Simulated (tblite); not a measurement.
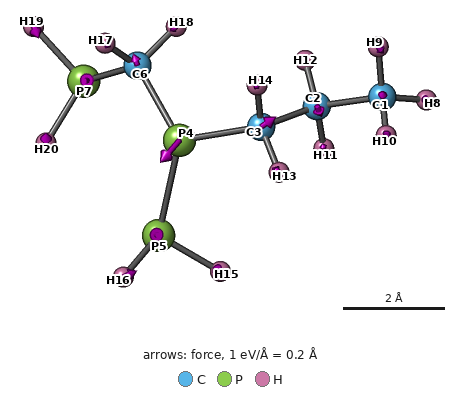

Starting geometry of C₄H₁₃P₃ with the computed forces as purple arrows. A ball-and-stick model, seen at a tilt.

Computed with GFN2-xTB geometry optimisation, gas phase (tblite). 

Is this structure relaxed? If not, where do the atoms go?

It isn't relaxed: the largest force vector, on P4, is 3.66 eV/Å. The final displacements have little in common with the starting forces (cosine between the two patterns 0.29). The atom that moves furthest after the best rigid fit is H16 (1.58 Å). By element the largest moves are H 1.58 Å, P 0.93 Å, C 0.33 Å. Near-neighbour distances that change, for instance: P5–P7 3.621 → 3.020 Å, P5–H15 1.467 → 1.398 Å, P5–H16 1.463 → 1.396 Å, C3–P4 1.800 → 1.865 Å. Bond angles that change, for instance: P5–P4–C6 118.1° → 96.2°, P4–P5–H15 112.2° → 92.1°, C3–P4–P5 118.7° → 100.7°. The energy falls by 66.6 kcal/mol in 127 geometry steps. The run took 1.1 s on 1 thread of Arm Neoverse V1, on a shared host.
